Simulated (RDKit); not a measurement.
**Si3H8 (trisilane) at MMFF94**

Aim: a geometry optimisation of Si3H8 (trisilane). 

The calculation is run with RDKit 2026.09.1.

**1. The structure to begin with**

The species is Si3H8 (11 atoms), meant as a singlet with charge 0. SMILES: `[SiH3][SiH2][SiH3]`. The shape is that of a PBE0-D4/def2-TZVP optimisation. The run starts from this shape.

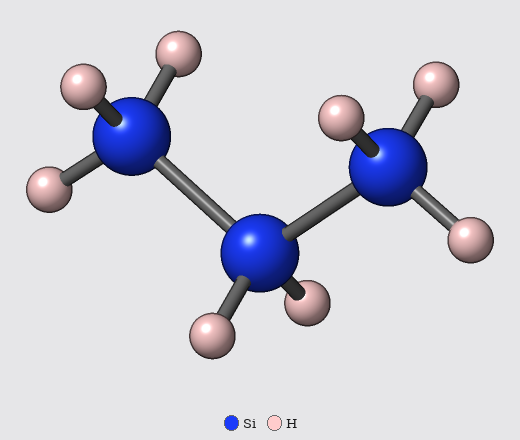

Viewed from a chosen angle; silicon blue, hydrogen pink.

**2. A structure relaxation at MMFF94**

Input file mol.xyz:

```xyz
11

Si    -1.292570     1.366730    -0.525270
Si    -0.462570    -0.807300    -0.296320
Si     1.631930    -0.774400     0.742750
H     -2.625850     1.367720    -1.185120
H     -0.354030     2.180440    -1.344070
H     -1.422540     2.000090     0.814640
H     -0.343400    -1.440160    -1.640160
H     -1.410380    -1.620800     0.516390
H      1.515950    -0.154940     2.090430
H      2.583820     0.031780    -0.068050
H      2.179610    -2.149160     0.894770
```

Input file ff.py:

```python
# MMFF94 minimise with RDKit
import json
import numpy as np
from rdkit import Chem
from rdkit.Chem import AllChem
from rdkit.Chem import rdDetermineBonds

mol = Chem.MolFromXYZFile("mol.xyz")
rdDetermineBonds.DetermineBonds(mol, charge=0)
print("perceived SMILES:", Chem.MolToSmiles(Chem.RemoveHs(mol)))
symbols = [a.GetSymbol() for a in mol.GetAtoms()]
start = mol.GetConformer().GetPositions().copy()

props = AllChem.MMFFGetMoleculeProperties(mol, mmffVariant="MMFF94")
ff = AllChem.MMFFGetMoleculeForceField(mol, props)
e0 = ff.CalcEnergy()
print(f"start   E = {e0:.5f} kcal/mol")
path, flag, n = [], 1, 0
while flag and n < 2000:
    flag = ff.Minimize(maxIts=20, forceTol=0.0001)
    n += 20
    path.append((n, ff.CalcEnergy(), mol.GetConformer().GetPositions().tolist()))
    print(f"{n:5d}   E = {path[-1][1]:.5f} kcal/mol")
print("converged" if flag == 0 else "iteration limit reached")
final = mol.GetConformer().GetPositions()
for a, p in zip(symbols, final):
    print(f"{a:<2} {p[0]:11.5f} {p[1]:11.5f} {p[2]:11.5f}")
print(f"energy gained {e0 - path[-1][1]:.4f} kcal/mol")
json.dump(dict(symbols=symbols, start=start.tolist(), start_energy=e0, energy=path[-1][1], final=final.tolist(), path=path, success=flag == 0), open("results.json", "w"))
```

Run with:

```console
$ python ff.py
```

Log:

```text
perceived SMILES: [SiH3][SiH2][SiH3]
start   E = 15.18519 kcal/mol
   20   E = 14.24161 kcal/mol
   40   E = 14.24113 kcal/mol
   60   E = 14.24112 kcal/mol
   80   E = 14.24112 kcal/mol
converged
Si    -1.21128     1.31857    -0.48852
Si    -0.48826    -0.85247    -0.31352
Si     1.55974    -0.71018     0.71227
H     -2.54529     1.37382    -1.14411
H     -0.25866     2.12202    -1.29956
H     -1.32611     1.94037     0.85722
H     -0.36951    -1.48676    -1.65922
H     -1.43775    -1.66858     0.49875
H      1.42969    -0.07745     2.05150
H      2.49729     0.10442    -0.10518
H      2.15011    -2.06376     0.89036
energy gained 0.9441 kcal/mol
```

It took 0.22 s on 1 thread of Arm Neoverse V1, shared host.

Steps, from the record of the run:

| step | energy from the first frame kept (eV) |
| --- | --- |
| 20 | 0.0000 |
| 40 | 0.0000 |
| 60 | 0.0000 |
| 80 | 0.0000 |

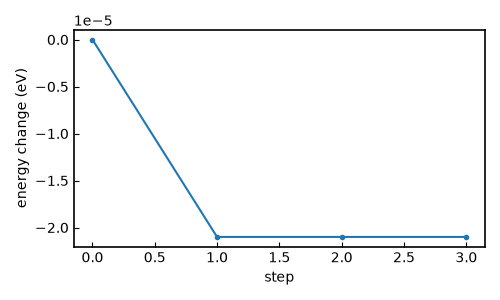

Energy along the run.

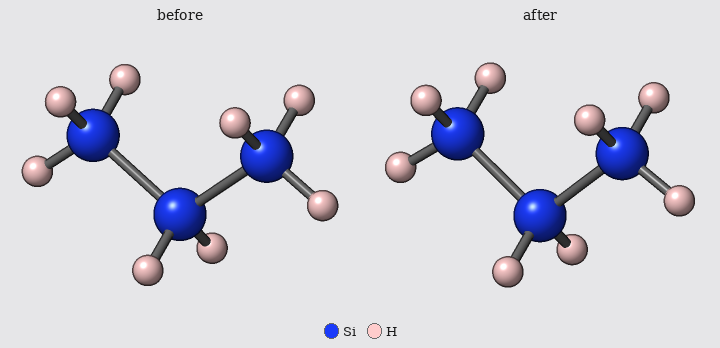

Before and after, at one scale.

After the run. Bond lengths: Si1–Si2 2.295 Å, Si2–Si3 2.295 Å, Si1–H4 1.487 Å, Si1–H5 1.487 Å, Si1–H6 1.487 Å, Si2–H7 1.492 Å, Si2–H8 1.492 Å, Si3–H9 1.487 Å, Si3–H10 1.487 Å, Si3–H11 1.487 Å. Some angles: Si1–Si2–Si3 104.9°, Si1–Si2–H7 111.0°, Si1–Si2–H8 111.0°, Si3–Si2–H7 111.0°, Si3–Si2–H8 111.0°, Si2–Si1–H4 110.6°, Si2–Si1–H5 110.5°, Si2–Si1–H6 110.5°, Si2–Si3–H9 110.5°, Si2–Si3–H10 110.5°.

**3. What came out**

Level: MMFF94.

```
                      quantity       value
steric energy (arbitrary zero)  0.02269 Eh
```

**Reading.** At the final geometry: Bond lengths: Si1–Si2 2.295 Å, Si2–Si3 2.295 Å, Si1–H4 1.487 Å, Si1–H5 1.487 Å, Si1–H6 1.487 Å, Si2–H7 1.492 Å, Si2–H8 1.492 Å, Si3–H9 1.487 Å, Si3–H10 1.487 Å, Si3–H11 1.487 Å. Some angles: Si1–Si2–Si3 104.9°, Si1–Si2–H7 111.0°, Si1–Si2–H8 111.0°, Si3–Si2–H7 111.0°, Si3–Si2–H8 111.0°, Si2–Si1–H4 110.6°, Si2–Si1–H5 110.5°, Si2–Si1–H6 110.5°, Si2–Si3–H9 110.5°, Si2–Si3–H10 110.5°. The optimisation took 80 steps and changed the energy by -0.041 eV.
